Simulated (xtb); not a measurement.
## H2S3: molecular dynamics

H2S3, computed with GFN2-xTB (xtb 6.7.1 later snapshot).

The geometry was optimised with GFN2-xTB.

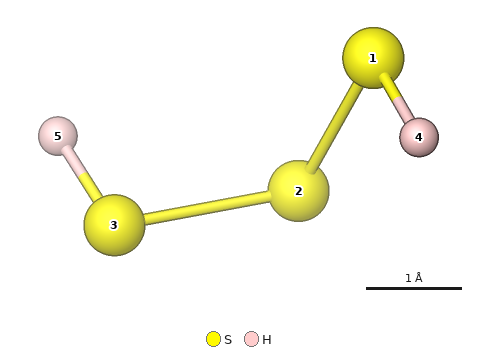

**Figure 1.** The starting structure (ball-and-stick view, seen at a tilt; atoms are numbered from 1 in the order of the input). Bond lengths as drawn: H–S 1.34 Å and S–S 2.05 Å.

**Results in brief**

- outcome: finished
- trajectory: 10 frames kept, 180 fs
- electrons treated: 20
- potential energy (first step): −10.779069 hartree
- dispersion energy (first step): −0.003622 hartree
- basis functions (first step): 32
- hardware: 1 thread of Arm Neoverse V2, 24 GiB of memory available, shared host
- wall time: 0.83 s
- peak memory: 0.075 GiB

**Remarks**

Settings chosen away from the usual ones: method = gfn2-xtb; task = md; geo = {"prev": "A"}; x = {"md_temperature": 500, "md_time": 0.2, "time_step": 0.5, "md_dump": 20, "hydrogen_mass": 1, "shake": 0, "nvt": "false"}. So short a trajectory is not equilibrated.

**Input (geom.xyz)**
```
5
start
S      0.622986     0.137584     1.545405
S      0.178489     0.952768    -0.283088
S     -0.691316    -0.502348    -1.437019
H      1.855547    -0.302263     1.264238
H     -1.965706    -0.285740    -1.089546
```

**File input.inp**
```
$md
   temp=500
   time=0.2
   step=0.5
   dump=20
   hmass=1
   shake=0
   nvt=false
$end
```

Launched with:
```bash
xtb geom.xyz --md --gfn 2 -I input.inp > out.txt
```

**The program's output**
```
* xtb version 6.7.1
   ID    Z sym.   atoms
    1   16 S      1-3
    2    1 H      4, 5

           -------------------------------------------------
          |                Calculation Setup                |
           -------------------------------------------------

          program call               : xtb geom.xyz --md --gfn 2 -I input.inp
          coordinate file            : geom.xyz
          omp threads                :                     1

           -------------------------------------------------
          |                 G F N 2 - x T B                 |
           -------------------------------------------------

      * Hamiltonian:
        H0-scaling (s, p, d)           1.850000    2.230000    2.230000
        zeta-weighting                 0.500000
      * Dispersion:
        s8                             2.700000
        a1                             0.520000
        a2                             5.000000
        s9                             5.000000
      * Repulsion:
        kExp                           1.500000    1.000000
        rExp                           1.000000
      * Coulomb:
        alpha                          2.000000
        third order                    shell-resolved
        anisotropic                    true
        a3                             3.000000
        a5                             4.000000
        cn-shift                       1.200000
        cn-exp                         4.000000
        max-rad                        5.000000

          ...................................................
          :                      SETUP                      :
          :.................................................:
          :  # basis functions                  32          :
          :  # atomic orbitals                  29          :
          :  # shells                           11          :
          :  # electrons                        20          :
          :  max. iterations                   250          :
          :  Hamiltonian                  GFN2-xTB          :
          :  restarted?                      false          :
          :  GBSA solvation                  false          :
          :  PC potential                    false          :
          :  electronic temp.          300.0000000     K    :
          :  accuracy                    1.0000000          :
          :  -> integral cutoff          0.2500000E+02      :
          :  -> integral neglect         0.1000000E-07      :
          :  -> SCF convergence          0.1000000E-05 Eh   :
          :  -> wf. convergence          0.1000000E-03 e    :
          :  Broyden damping             0.4000000          :
          :  net charge                          0          :
          :  unpaired electrons                  0          :
          ...................................................

 iter      E             dE          RMSdq      gap      omega  full diag
   1    -10.8008567 -0.108009E+02  0.811E+00    3.66       0.0  T
   2    -10.8068331 -0.597641E-02  0.351E+00    3.57       1.0  T
   3    -10.8079231 -0.108998E-02  0.627E-01    3.49       1.0  T
   4    -10.8079361 -0.130345E-04  0.169E-01    3.49       1.0  T
   5    -10.8079375 -0.142474E-05  0.612E-02    3.49       1.0  T
   6    -10.8079379 -0.334392E-06  0.171E-02    3.49       2.6  T
   7    -10.8079379 -0.292578E-07  0.578E-03    3.49       7.7  T
   8    -10.8079379 -0.333396E-08  0.180E-03    3.49      24.9  T
   9    -10.8079379 -0.314087E-09  0.327E-04    3.49     136.9  T
  10    -10.8079379 -0.732747E-11  0.866E-05    3.49     516.1  T

   *** convergence criteria satisfied after 10 iterations ***

         #    Occupation            Energy/Eh            Energy/eV
      -------------------------------------------------------------
         1        2.0000           -0.7514484             -20.4480
       ...           ...                  ...                  ...
         4        2.0000           -0.5322546             -14.4834
         5        2.0000           -0.5154355             -14.0257
         6        2.0000           -0.5067897             -13.7904
         7        2.0000           -0.4883401             -13.2884
         8        2.0000           -0.4120577             -11.2127
         9        2.0000           -0.4082353             -11.1086
        10        2.0000           -0.4046904             -11.0122 (HOMO)
        11                         -0.2764028              -7.5213 (LUMO)
        12                         -0.2666961              -7.2572
        13                         -0.1811489              -4.9293
        14                         -0.1740895              -4.7372
        15                         -0.0552423              -1.5032
       ...                                ...                  ...
        29                          0.5294041              14.4058
      -------------------------------------------------------------
                  HL-Gap            0.1282876 Eh            3.4909 eV
             Fermi-level           -0.3405466 Eh           -9.2667 eV

 SCC (total)                   0 d,  0 h,  0 min,  0.003 sec
 SCC setup                      ...        0 min,  0.000 sec (  1.467%)
 Dispersion                     ...        0 min,  0.000 sec (  0.479%)
 classical contributions        ...        0 min,  0.000 sec (  0.112%)
 integral evaluation            ...        0 min,  0.000 sec ( 16.303%)
 iterations                     ...        0 min,  0.002 sec ( 56.316%)
 molecular gradient             ...        0 min,  0.001 sec ( 23.111%)
 printout                       ...        0 min,  0.000 sec (  1.920%)

         :::::::::::::::::::::::::::::::::::::::::::::::::::::
         ::                     SUMMARY                     ::
         :::::::::::::::::::::::::::::::::::::::::::::::::::::
         :: total energy             -10.779068762213 Eh    ::
         :: gradient norm              0.000002645370 Eh/a0 ::
         :: HOMO-LUMO gap              3.490883284432 eV    ::
         ::.................................................::
         :: SCC energy               -10.807937708619 Eh    ::
         :: -> isotropic ES            0.004436045370 Eh    ::
         :: -> anisotropic ES          0.001072926653 Eh    ::
         :: -> anisotropic XC          0.008024477204 Eh    ::
         :: -> dispersion             -0.003622475537 Eh    ::
         :: repulsion energy           0.028868946406 Eh    ::
         :: add. restraining           0.000000000000 Eh    ::
         :: total charge              -0.000000000000 e     ::
         :::::::::::::::::::::::::::::::::::::::::::::::::::::

           -------------------------------------------------
          |                Property Printout                |
           -------------------------------------------------

    * Orbital Energies and Occupations

         #    Occupation            Energy/Eh            Energy/eV
      -------------------------------------------------------------
         1        2.0000           -0.7514484             -20.4480
         2        2.0000           -0.7424257             -20.2024
         3        2.0000           -0.7271300             -19.7862
         4        2.0000           -0.5322546             -14.4834
         5        2.0000           -0.5154355             -14.0257
         6        2.0000           -0.5067897             -13.7904
         7        2.0000           -0.4883401             -13.2884
         8        2.0000           -0.4120577             -11.2127
         9        2.0000           -0.4082353             -11.1086
        10        2.0000           -0.4046904             -11.0122 (HOMO)
        11                         -0.2764028              -7.5213 (LUMO)
        12                         -0.2666961              -7.2572
        13                         -0.1811489              -4.9293
        14                         -0.1740895              -4.7372
        15                         -0.0552423              -1.5032
        16                         -0.0447670              -1.2182
        17                         -0.0435027              -1.1838
        18                         -0.0358395              -0.9752
        19                         -0.0288610              -0.7853
        20                         -0.0249637              -0.6793
        21                          0.0020783               0.0566
       ...                                ...                  ...
        29                          0.5294041              14.4058
      -------------------------------------------------------------
                  HL-Gap            0.1282876 Eh            3.4909 eV
             Fermi-level           -0.3405466 Eh           -9.2667 eV

     #   Z          covCN         q      C6AA      α(0)
     1  16          1.908    -0.159   147.775    20.460
     2  16          1.953    -0.019   141.841    20.045
     3  16          1.908    -0.159   147.775    20.460
     4   1          0.922     0.169     1.271     1.763
     5   1          0.922     0.169     1.271     1.763

 Mol. C6AA /au·bohr⁶  :       1480.233106
 Mol. C8AA /au·bohr⁸  :      68309.515416
 Mol. α(0) /au        :         64.491984

Wiberg/Mayer (AO) data.
largest (>0.10) Wiberg bond orders for each atom

 ---------------------------------------------------------------------------
     #   Z sym  total        # sym  WBO       # sym  WBO       # sym  WBO
 ---------------------------------------------------------------------------
     1  16      2.276 --     2      1.200     4      0.949     3      0.126
     2  16      2.441 --     3      1.200     1      1.200
     3  16      2.276 --     2      1.200     5      0.949     1      0.126
     4   1      0.971 --     1      0.949
     5   1      0.971 --     3      0.949
 ---------------------------------------------------------------------------

Topologies differ in total number of bonds
Writing topology from bond orders to xtbtopo.mol

molecular dipole:
                 x           y           z       tot (Debye)
 q only:       -0.021      -0.112       0.033
   full:       -0.018      -0.094       0.028       0.253
molecular quadrupole (traceless):
                xx          xy          yy          xz          yz          zz
 q only:        4.397      -0.386      -1.638       2.395      -0.834      -2.759
  q+dip:        7.495      -1.258      -2.256       1.824      -1.270      -5.239
   full:        7.392      -1.147      -2.613       2.373      -1.123      -4.778

           -------------------------------------------------
          | TOTAL ENERGY              -10.779068762213 Eh   |
          | GRADIENT NORM               0.000002645370 Eh/α |
          | HOMO-LUMO GAP               3.490883284432 eV   |
           -------------------------------------------------
           -------------------------------------------------
          |               Molecular Dynamics                |
           -------------------------------------------------
 trajectories on xtb.trj or xtb.trj.<n>

 MD time /ps        :    0.20
 dt /fs             :    0.50
 SCC accuracy       :    2.00
 temperature /K     :  500.00
 max steps          :   400
 block length (av.) :  5000
 dumpstep(trj) /fs  :   20.00    40
 dumpstep(coords)/fs: 1000.00  2000
 H atoms mass (amu) :     1
 # deg. of freedom  :    15
 SHAKE off
         time (ps)    <Epot>      Ekin   <T>   T     Etot       error
      0    0.00      0.00000   0.0523    0.    0.   -10.72682   -0.0000
    200    0.10    -10.70570   0.0126  782.  529.   -10.74062    0.0001
 average properties
 Epot               :  -10.732245293913808
 Epot (accurate SCC):  -10.758912678966205
 Ekin               :   1.8424697675787714E-002
 Etot               :  -10.713820596238021
 T                  :   775.74197992741017
 normal exit of md()

------------------------------------------------------------------------
------------------------------------------------------------------------
 total:
 *  cpu-time:     0 d,  0 h,  0 min,  0.815 sec
 * ratio c/w:     1.000 speedup
 SCF:
 *  cpu-time:     0 d,  0 h,  0 min,  0.003 sec
 * ratio c/w:     1.000 speedup
 MD:
 *  cpu-time:     0 d,  0 h,  0 min,  0.807 sec
 * ratio c/w:     1.000 speedup
```

**Standard error**
```
normal termination of xtb
```

**Trajectory as extended XYZ (Å, eV, eV/Å), 10 frames, from step=0 to step=9**
```
5
Properties=species:S:1:pos:R:3 step=0 time_fs=0.0 energy=-293.31340
S     0.6230    0.1376    1.5454
S     0.1785    0.9528   -0.2831
S    -0.6913   -0.5023   -1.4370
H     1.8556   -0.3023    1.2642
H    -1.9657   -0.2857   -1.0896
5
Properties=species:S:1:pos:R:3 step=1 time_fs=20.0 energy=-292.66189
S     0.6546    0.0875    1.6541
S     0.1797    0.9960   -0.3648
S    -0.7215   -0.5231   -1.4550
H     2.0368    0.4234    1.3854
H    -2.1490   -0.2074   -1.6381
5
Properties=species:S:1:pos:R:3 step=2 time_fs=40.0 energy=-292.77787
S     0.6643    0.1206    1.6008
S     0.1629    0.9229   -0.3337
S    -0.7169   -0.4991   -1.4612
H     1.7796    0.5492    1.9337
H    -1.8120    0.1776   -1.2756
5
Properties=species:S:1:pos:R:3 step=3 time_fs=60.0 energy=-292.61117
S     0.6200    0.1471    1.5407
S     0.2167    0.8774   -0.2467
S    -0.7218   -0.4632   -1.4663
H     1.8591    0.7763    1.1831
H    -2.0430   -0.5897   -1.2231
5
Properties=species:S:1:pos:R:3 step=4 time_fs=80.0 energy=-292.71339
S     0.6505    0.1401    1.5977
S     0.1630    0.9391   -0.3187
S    -0.7107   -0.4925   -1.4948
H     1.9378   -0.2591    1.8639
H    -1.7315   -0.3670   -0.5083
5
Properties=species:S:1:pos:R:3 step=5 time_fs=100.0 energy=-292.60908
S     0.6571    0.1407    1.6263
S     0.1814    0.9946   -0.3291
S    -0.7086   -0.5196   -1.4585
H     1.2603   -0.6698    0.8501
H    -1.9221   -0.8901   -1.2453
5
Properties=species:S:1:pos:R:3 step=6 time_fs=120.0 energy=-292.52211
S     0.6458    0.1550    1.5033
S     0.1369    0.9761   -0.2747
S    -0.6502   -0.5294   -1.4130
H     1.0178   -1.2536    1.3938
H    -1.7631    0.1419   -1.0485
5
Properties=species:S:1:pos:R:3 step=7 time_fs=140.0 energy=-292.77889
S     0.6252    0.1304    1.5141
S     0.1673    0.9824   -0.2956
S    -0.6612   -0.5067   -1.3616
H     1.2914   -0.8060    0.8615
H    -1.9973   -0.4440   -1.8409
5
Properties=species:S:1:pos:R:3 step=8 time_fs=160.0 energy=-292.89028
S     0.6133    0.0835    1.5410
S     0.1776    1.0462   -0.3356
S    -0.6887   -0.5592   -1.3924
H     1.9681   -0.1893    1.5370
H    -1.7406    0.0820   -1.1081
5
Properties=species:S:1:pos:R:3 step=9 time_fs=180.0 energy=-292.79989
S     0.5980    0.0806    1.5001
S     0.2270    0.9985   -0.3068
S    -0.7089   -0.5120   -1.3932
H     1.8302    0.7751    1.7865
H    -2.0496   -0.7746   -0.9429
```

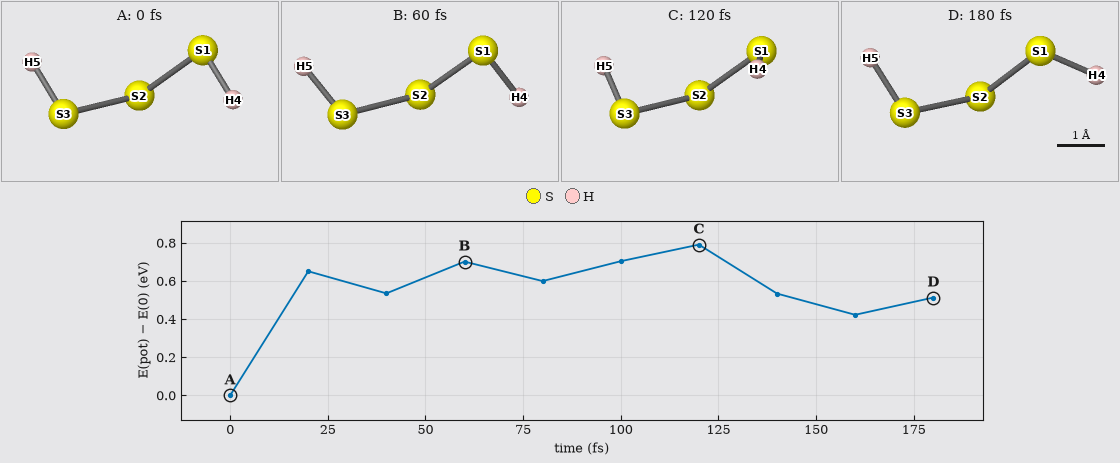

**Figure 2.** Frames of the molecular dynamics (ball-and-stick, seen at a tilt) above the curves, on which the letters mark them. The trajectory kept here has 10 frames over 180 fs. The potential energy ends 0.514 eV above its first value. After an unweighted best fit of the last frame on the first, the root-mean-square displacement is 0.38 Å.
